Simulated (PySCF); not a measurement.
## Na$_{2}$N$_{3}$S$_{6}$O$_{12}$F$_{6}$ (charge −1): excited-state calculation

- system: Na$_{2}$N$_{3}$S$_{6}$O$_{12}$F$_{6}$, charge −1
- method: TDA B3LYP/def2-SVP, vertical, gas phase, core orbitals frozen in the response, virtual orbitals cut by energy (PySCF 2.14.0)

The geometry comes from this level: GFN2-xTB.

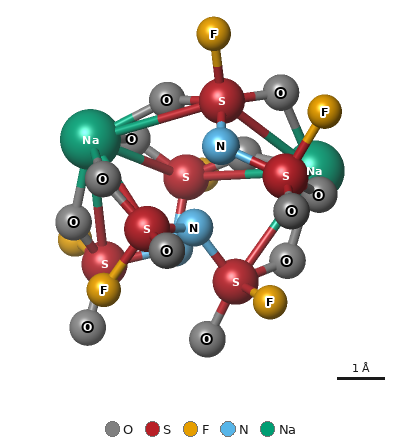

Figure 1. The structure as given in the input (ball-and-stick view, seen at a tilt). Sticks mark near contacts.

Results in brief:

```json
{"quantity": "outcome", "value": "converged"}
{"quantity": "total energy", "value": "−4377.291966 hartree"}
{"quantity": "HOMO", "value": "−5.02 eV"}
{"quantity": "LUMO", "value": "2.11 eV"}
{"quantity": "mean polarisability", "value": "137.53 a.u."}
{"quantity": "lowest singlet excitation", "value": "6.32 eV"}
{"quantity": "hardware", "value": "2 CPU threads, shared host"}
{"quantity": "wall time", "value": "94 s (CPU time 3 min)"}
{"quantity": "peak memory", "value": "1.4 GiB"}
```

Notes:

The basis has no diffuse functions, and an anion's excited states can lie above the energy that detaches an electron; such roots aren't bound states.

Input:
```
{"job": {"kind": "uv", "basis": "def2-SVP", "grid": 1, "kgrid": 0, "vcut": 1.5, "nstates": 6, "ntriplets": 2, "tda": true, "delta": [], "pop": true, "xc": "B3LYP"}, "charge": -1, "multiplicity": 1}
O      1.168073     2.196157    -2.060602
S      0.863014     1.386190    -0.943442
O      1.713938     1.446420     0.199902
F      1.245429    -0.109528    -1.579149
N     -0.615775     1.140190    -0.577806
S     -1.741178     0.623727    -1.498838
O     -1.544930    -0.577047    -2.217703
O     -3.044339     0.916720    -0.997630
F     -1.602618     1.716737    -2.753121
O     -0.151313    -2.654896    -0.727493
S     -0.302625    -1.715121     0.306635
O      0.823136    -0.974617     0.767726
F     -0.535747    -2.724352     1.618884
N     -1.649965    -0.937499     0.373860
S     -1.807516    -0.098368     1.655855
O     -0.737352    -0.196347     2.583868
O     -2.483432     1.141725     1.510920
F     -2.978123    -0.972883     2.423770
O     -1.925910     3.587420     1.448758
S     -0.554395     3.257316     1.289536
O     -0.030675     2.133610     1.981393
F      0.168317     4.476871     2.135335
N      0.031433     3.520724    -0.110267
S     -1.013735     4.071709    -1.124348
O     -0.534113     4.525268    -2.364809
O     -2.293067     3.451882    -1.038264
F     -1.348650     5.522466    -0.365095
Na    -3.161719     2.457685     0.319012
Na     1.006877     0.544921     1.881326
```

The first line tells a small driver script what to run in PySCF; the rest is the geometry in Å.

Command:
```bash
OMP_NUM_THREADS=2 python <driver script> task.json out
```

The program's output:
```
start: PBE on a coarse grid of 33557 points
cycle   1  E = -4371.8164026269  dE =  1.107e+01  |g| = 3.297e+00  |ddm| = 7.601e+00
cycle   2  E = -4359.0838009269  dE =  1.273e+01  |g| = 8.985e+00  |ddm| = 1.129e+01
cycle   3  E = -4373.3242331864  dE = -1.424e+01  |g| = 1.492e+00  |ddm| = 9.500e+00
cycle   4  E = -4373.6976035300  dE = -3.734e-01  |g| = 7.175e-01  |ddm| = 2.119e+00
cycle   5  E = -4373.7898111808  dE = -9.221e-02  |g| = 2.304e-01  |ddm| = 6.744e-01
cycle   6  E = -4373.7972694213  dE = -7.458e-03  |g| = 1.254e-01  |ddm| = 2.907e-01
cycle   7  E = -4373.8002225050  dE = -2.953e-03  |g| = 2.442e-02  |ddm| = 1.233e-01
cycle   8  E = -4373.8003020233  dE = -7.952e-05  |g| = 1.555e-02  |ddm| = 3.238e-02
cycle   9  E = -4373.8003467803  dE = -4.476e-05  |g| = 2.880e-03  |ddm| = 1.529e-02
final grid: 145027 points
cycle  10  E = -4377.2754622574  dE = -2.495e-03  |g| = 3.032e-01  |ddm| = 6.780e-01
cycle  11  E = -4377.2332940987  dE =  4.217e-02  |g| = 5.695e-01  |ddm| = 7.641e-01
cycle  12  E = -4377.2909254270  dE = -5.763e-02  |g| = 7.144e-02  |ddm| = 5.280e-01
cycle  13  E = -4377.2919610724  dE = -1.036e-03  |g| = 5.704e-03  |ddm| = 6.527e-02
cycle  14  E = -4377.2919614128  dE = -3.403e-07  |g| = 5.584e-03  |ddm| = 8.871e-03
cycle  15  E = -4377.2919626335  dE = -1.221e-06  |g| = 6.085e-04  |ddm| = 4.939e-03
cycle  16  E = -4377.2919638639  dE = -1.230e-06  |g| = 3.463e-04  |ddm| = 7.170e-04
cycle  17  E = -4377.2919659093  dE = -2.045e-06  |g| = 7.473e-05  |ddm| = 3.404e-04
converged SCF energy = -4377.2919659093

Static polarisability (au): isotropic 137.529, principal 129.434 136.224 146.927

Singlet excitations
state   eV       nm        f      main configurations
  1   6.3206    196.2   0.01029   H->L+1 0.90
  2   6.4155    193.3   0.01480   H->L 0.54, H->L+2 0.24, H->L+4 0.19
  3   6.5473    189.4   0.02210   H-1->L+1 0.46, H->L+2 0.23, H->L+4 0.20
  4   6.6136    187.5   0.00832   H->L 0.40, H->L+2 0.34, H->L+4 0.18
  5   6.6611    186.1   0.00728   H->L+4 0.39, H-1->L+1 0.36, H->L+2 0.15
  6   6.6648    186.0   0.00044   H-1->L 0.43, H-1->L+4 0.26, H-1->L+2 0.23

Triplet excitations (Tamm-Dancoff, eV): 6.0927 6.1381
```

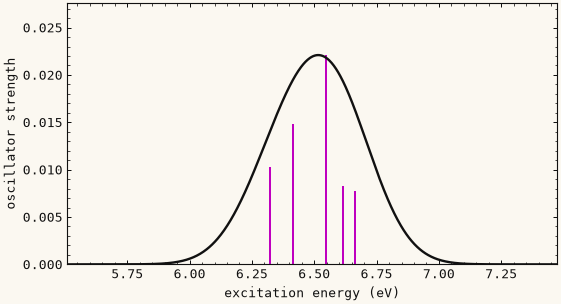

Figure 2. Computed excitations as sticks (degenerate states added up, dark ones marked on the axis), with a Gaussian envelope of 0.35 eV full width at half maximum, scaled to the tallest. Of the 6 states the lowest lies at 6.32 eV (f = 0.010); the strongest line is at 6.55 eV, or 189 nm (f = 0.022).

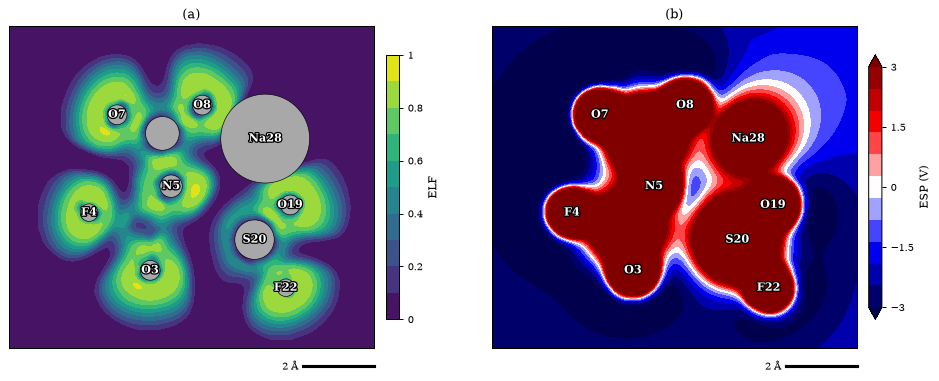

Figure 3. (a) electron localisation function; (b) molecular electrostatic potential on the plane of atoms O8, Na28 and O19. Grey discs, where drawn, cover atomic cores. S–F (1.65 Å): the ELF peaks at about 0.80 between the atoms, which marks a polar covalent bond. Na–S (2.89 Å): the ELF peaks at about 0.70 in the valence shell of S, 0.9 Å from its nucleus, and is about 0.50 at the midpoint. Na–O (2.02 Å): the ELF peaks at about 0.90 in the valence shell of O, 0.6 Å from its nucleus, and is about 0.10 at the midpoint, which marks ionic bonding with no shared pair.

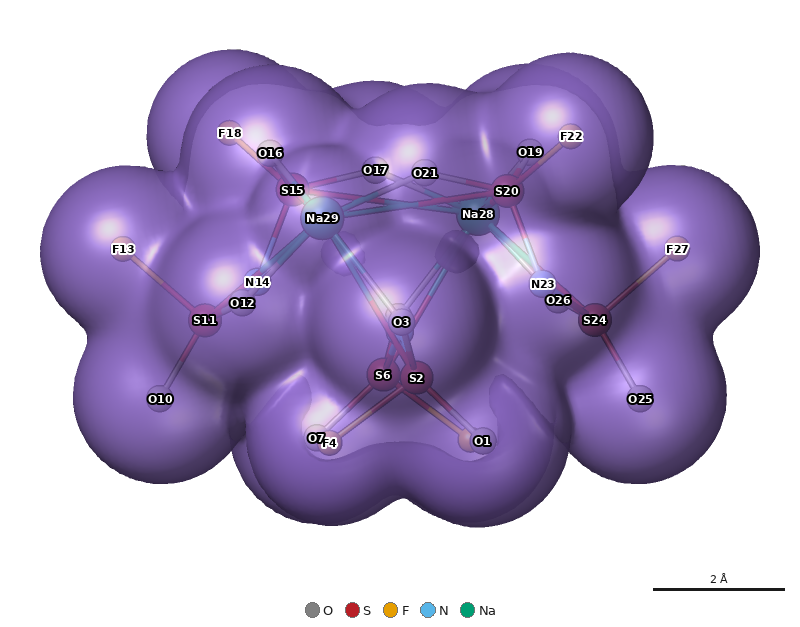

Figure 4. Isosurface of the total electron density at 0.05 e/Å³ (purple), seen face on. At this value the surface is in one piece. On the grid the lowest density along these lines, outside the cores, is 2.2 e/Å³ (S–O, 1.41 Å), 1.8 e/Å³ (S–N, 1.54 Å), 1.2 e/Å³ (S–F, 1.65 Å) and 0.39 e/Å³ (Na–O, 1.89 Å).

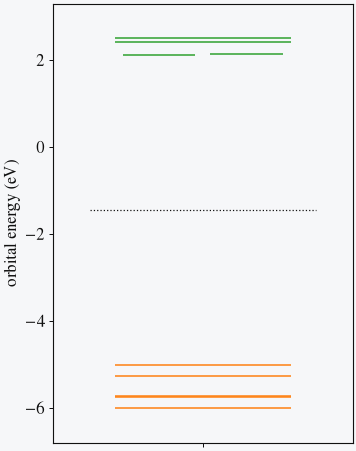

Figure 5. Orbital energies near the frontier; the dotted line parts filled from empty levels, and levels within 0.02 eV of each other stand side by side. Highest filled −5.02 eV, lowest empty 2.11 eV, 7.13 eV apart.

Hardware: 2 threads of Arm Neoverse V1. The machine was shared with other jobs.
